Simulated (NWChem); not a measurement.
# Single-point calculation of CH$_{4}$CuFS

System: CH$_{4}$CuFS.
Method: PBE/def2-SVPD, RKS, dispersion D2 (NWChem 7.3.0).

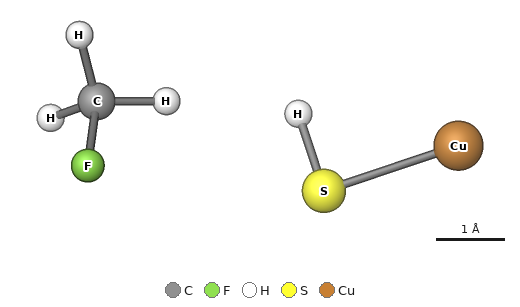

Fig. 1: The structure as given in the input (ball-and-stick view, seen at a tilt). Sticks mark near contacts. Bond lengths as drawn: Cu–S 2.12 Å, C–F 1.38 Å, C–H 1.09 Å and H–S 1.35 Å.

Input file
```
start nw
memory 2200 mb
charge 0

geometry units au noautosym nocenter noautoz
  C  -0.09584691  0.06217199  0.01477766
  F   2.06751156 -1.34265041 -0.31857003
  H  -1.73612919 -1.18466931 -0.10956632
  H  -0.19808109  1.50422200 -1.45883077
  H  -0.03745437  0.96092573  1.87218947
  S   2.85138885  2.26185099  5.81300543
  Cu  2.24030812  1.87451383  9.74815221
  H   0.40918240  2.77801079  5.32341518
end

basis spherical bse
  * library def2-SVPD
end

dft
  xc xpbe96 cpbe96
  mult 1
  disp vdw 2
  grid fine
  convergence energy 1e-08
  maxiter 100
  mulliken
  print low
end

task dft energy
```

Hardware: 1 thread of Intel Xeon (Sapphire Rapids), 16 GiB of memory available, shared host.

Launch command:
```bash
nwchem nw.nw > nw.out
```

The program's output
```
Northwest Computational Chemistry Package (NWChem) 7.3.0
             --------------------------------------------------------

           Job information
           ---------------

    nwchem branch   = 7.3.0
    use scalapack   = T
    input           = nw.nw
    prefix          = nw.
    data base       = ./nw.db
    status          = startup
    nproc           =        1

           Memory information
           ------------------

    heap     =     72089594 doubles =      550.0 Mbytes
    stack    =     72089599 doubles =      550.0 Mbytes
    global   =    144179200 doubles =     1100.0 Mbytes (distinct from heap & stack)
    total    =    288358393 doubles =     2200.0 Mbytes
    verify   = yes
    hardfail = no

           Directory information
           ---------------------

  0 permanent = .
  0 scratch   = .

                                NWChem Input Module
                                -------------------

                             Geometry "geometry" -> ""
                             -------------------------

 Output coordinates in a.u. (scale by  1.000000000 to convert to a.u.)

  No.       Tag          Charge          X              Y              Z
 ---- ---------------- ---------- -------------- -------------- --------------
    1 C                    6.0000    -0.09584691     0.06217199     0.01477766
    2 F                    9.0000     2.06751156    -1.34265041    -0.31857003
    3 H                    1.0000    -1.73612919    -1.18466931    -0.10956632
    4 H                    1.0000    -0.19808109     1.50422200    -1.45883077
    5 H                    1.0000    -0.03745437     0.96092573     1.87218947
    6 S                   16.0000     2.85138885     2.26185099     5.81300543
    7 Cu                  29.0000     2.24030812     1.87451383     9.74815221
    8 H                    1.0000     0.40918240     2.77801079     5.32341518

      Atomic Mass
      -----------

      C                 12.000000
      F                 18.998400
      H                  1.007825
      S                 31.972070
      Cu                62.929800

 Effective nuclear repulsion energy (a.u.)     260.1493360821

            Nuclear Dipole moment (a.u.)
            ----------------------------
        X                 Y               Z
 ---------------- ---------------- ----------------
   127.0611974100    82.8981843700   378.5532442200

            XYZ format geometry
            -------------------
     8
 geometry
 C                    -0.05072000     0.03290000     0.00782000
 F                     1.09408008    -0.71050005    -0.16858001
 H                    -0.91872007    -0.62690005    -0.05798000
 H                    -0.10482001     0.79600006    -0.77198005
 H                    -0.01982000     0.50850003     0.99072007
 S                     1.50889011     1.19692008     3.07611022
 Cu                    1.18552009     0.99195007     5.15850037
 H                     0.21653002     1.47006011     2.81703020

 ==============================================================================
                                internuclear distances
 ------------------------------------------------------------------------------
       center one      |      center two      | atomic units |       a.u.
 ------------------------------------------------------------------------------
    2 F                |   1 C                |     2.60092  |     2.60092
    3 H                |   1 C                |     2.06412  |     2.06412
    4 H                |   1 C                |     2.06434  |     2.06434
    5 H                |   1 C                |     2.06425  |     2.06425
    7 Cu               |   6 S                |     4.00110  |     4.00110
    8 H                |   6 S                |     2.54372  |     2.54372
 ------------------------------------------------------------------------------
                         number of included internuclear distances:          6
 ==============================================================================

 ==============================================================================
                                 internuclear angles
 ------------------------------------------------------------------------------
        center 1       |       center 2       |       center 3       |  degrees
 ------------------------------------------------------------------------------
    2 F                |   1 C                |   3 H                |   109.09
    2 F                |   1 C                |   4 H                |   109.09
    2 F                |   1 C                |   5 H                |   109.08
    3 H                |   1 C                |   4 H                |   109.85
    3 H                |   1 C                |   5 H                |   109.86
    4 H                |   1 C                |   5 H                |   109.85
    7 Cu               |   6 S                |   8 H                |    93.57
 ------------------------------------------------------------------------------
                            number of included internuclear angles:          7
 ==============================================================================

 Summary of "ao basis" -> "" (spherical)
 ------------------------------------------------------------------------------
       Tag                 Description            Shells   Functions and Types
 ---------------- ------------------------------  ------  ---------------------
 *                         def2-SVPD                  on all atoms

  pbe96 is a nonlocal functional; adding pw91lda local functional.

                                 NWChem DFT Module
                                 -----------------

                      Basis "ao basis" -> "ao basis" (spherical)
                      -----
  [basis functions not shown]

 Summary of "ao basis" -> "ao basis" (spherical)
 ------------------------------------------------------------------------------
       Tag                 Description            Shells   Functions and Types
 ---------------- ------------------------------  ------  ---------------------
 C                         def2-SVPD                 8       20   4s2p2d
 F                         def2-SVPD                 9       23   4s3p2d
 H                         def2-SVPD                 4        8   2s2p
 S                         def2-SVPD                11       27   5s4p2d
 Cu                        def2-SVPD                12       34   5s4p2d1f

  Caching 1-el integrals
   Time after variat. SCF:      0.7

     ---------------------------------------------
      Total Density - Mulliken Population Analysis
     ---------------------------------------------

    Atom       Charge   Shell Charges
 -----------   ------   -------------------------------------------------------
    1 C    6     4.95   1.99  0.95 -0.48  0.00  1.77  0.68  0.05 -0.02
    2 F    9     9.65   1.99  1.14  0.78  0.03  3.46  2.07  0.13  0.00  0.04
    3 H    1     0.97   0.71  0.20  0.02  0.04
    4 H    1     0.99   0.71  0.22  0.02  0.04
    5 H    1     1.47   0.71  0.49  0.02  0.25
    6 S   16    16.63   2.00  1.99  1.22  0.66 -0.04  5.94  1.75  2.88  0.17  0.03  0.04
    7 Cu  29    28.81   2.00  2.00  2.00  0.69  0.05  6.00  6.01  0.09 -0.00  8.41  1.56  0.00
    8 H    1     0.53   0.58 -0.04  0.03 -0.04
   Time prior to 1st pass:      0.7

           Memory utilization after 1st SCF pass:
           Heap Space remaining (MW):       35.75            35750466
          Stack Space remaining (MW):       72.09            72088676

   convergence    iter        energy       DeltaE   RMS-Dens  Diis-err    time
 ---------------- ----- ----------------- --------- --------- ---------  ------
 d= 0,ls=0.0,diis     1  -2177.8216414311 -2.44D+03  3.22D-01  2.54D+00     3.7
 d= 0,ls=0.0,diis     2  -2144.8659331399  3.30D+01  3.19D-01  8.47D+01     6.5
 d= 0,ls=0.0,diis     3  -2177.9183798497 -3.31D+01  1.40D-02  1.06D+00     9.3
 d= 0,ls=0.0,diis     4  -2177.9101657359  8.21D-03  5.46D-03  1.37D+00    12.1
 d= 0,ls=0.0,diis     5  -2178.0450505707 -1.35D-01  1.10D-03  1.99D-02    15.3
  Resetting Diis
 d= 0,ls=0.0,diis     6  -2178.0470070110 -1.96D-03  5.35D-04  7.51D-03    18.2
 d= 0,ls=0.0,diis     7  -2178.0475977715 -5.91D-04  8.56D-04  9.70D-04    21.1
 d= 0,ls=0.0,diis     8  -2178.0469347809  6.63D-04  6.70D-04  9.75D-03    24.0
 d= 0,ls=0.0,diis     9  -2178.0476681977 -7.33D-04  6.77D-05  7.56D-05    27.2
 d= 0,ls=0.0,diis    10  -2178.0476768263 -8.63D-06  2.04D-05  3.50D-06    30.6
 d= 0,ls=0.0,diis    11  -2178.0476772896 -4.63D-07  6.85D-06  3.84D-07    33.8
 d= 0,ls=0.0,diis    12  -2178.0476773685 -7.88D-08  1.31D-06  1.53D-08    36.7
 d= 0,ls=0.0,diis    13  -2178.0476773700 -1.57D-09  4.47D-07  4.89D-09    39.7

         Total DFT energy =    -2178.047677370027
      One electron energy =    -3547.423442277107
           Coulomb energy =     1218.789822325843
    Exchange-Corr. energy =     -109.560318519826
 Nuclear repulsion energy =      260.149336082093

    Dispersion correction =       -0.003074981029

 Numeric. integr. density =       63.999999945070

     Total iterative time =     39.0s

     ---------------------------------------------
      Total Density - Mulliken Population Analysis
     ---------------------------------------------

    Atom       Charge   Shell Charges
 -----------   ------   -------------------------------------------------------
    1 C    6     4.75   1.98  0.96 -0.71  0.01  2.06  0.38  0.06  0.01
    2 F    9     9.47   1.99  1.14  0.79  0.09  3.34  1.89  0.18  0.01  0.05
    3 H    1     1.05   0.77  0.24  0.02  0.02
    4 H    1     1.07   0.77  0.26  0.02  0.02
    5 H    1     1.70   0.76  0.61  0.02  0.30
    6 S   16    16.43   2.00  1.98  1.29  0.61 -0.09  5.92  1.79  2.64  0.15  0.04  0.08
    7 Cu  29    28.85   2.00  2.00  2.00  0.76  0.14  6.00  6.00  0.15  0.03  7.82  1.93  0.00
    8 H    1     0.68   0.71 -0.09  0.03  0.02

     -------------------------------------------
      Total Density - Lowdin Population Analysis
     -------------------------------------------

    Atom       Charge   Shell Charges
 -----------   ------   -------------------------------------------------------
    1 C    6     5.75   1.96  0.45  0.19  0.11  1.74  0.81  0.13  0.36
    2 F    9     9.24   1.98  0.97  0.60  0.12  3.19  1.87  0.27  0.01  0.23
    3 H    1     1.00   0.57  0.18  0.06  0.19
    4 H    1     1.00   0.57  0.18  0.06  0.19
    5 H    1     1.08   0.56  0.17  0.06  0.29
    6 S   16    15.99   2.00  1.95  0.89  0.50  0.13  5.81  1.85  2.24  0.42  0.05  0.16
    7 Cu  29    28.58   2.00  2.00  1.94  0.41  0.13  5.99  5.89  0.29  0.13  7.63  2.18  0.00
    8 H    1     1.37   0.58  0.24  0.07  0.48

 Task  times  cpu:       39.7s     wall:       39.7s
 Total times  cpu:       39.7s     wall:       39.7s
```

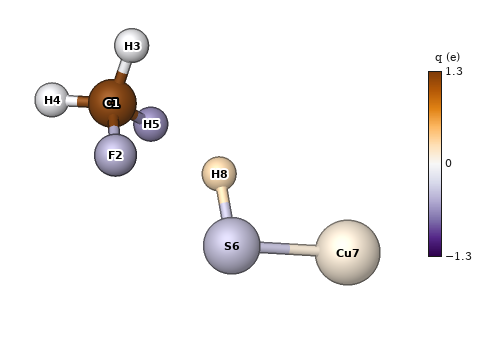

Fig. 2: Mulliken charges, as the colour of each atom (ball-and-stick view, seen at a tilt; atoms are numbered from 1 in the order of the input). By element: C +1.25, F −0.47, H −0.70 to +0.32, S −0.43 and Cu +0.15 e.

Summary

| quantity | value |
| --- | --- |
| outcome | converged |
| total energy | −2178.047677 hartree |
| dispersion energy | −0.003075 hartree |
| wall time | 41 s |
| peak memory | 0.12 GiB |
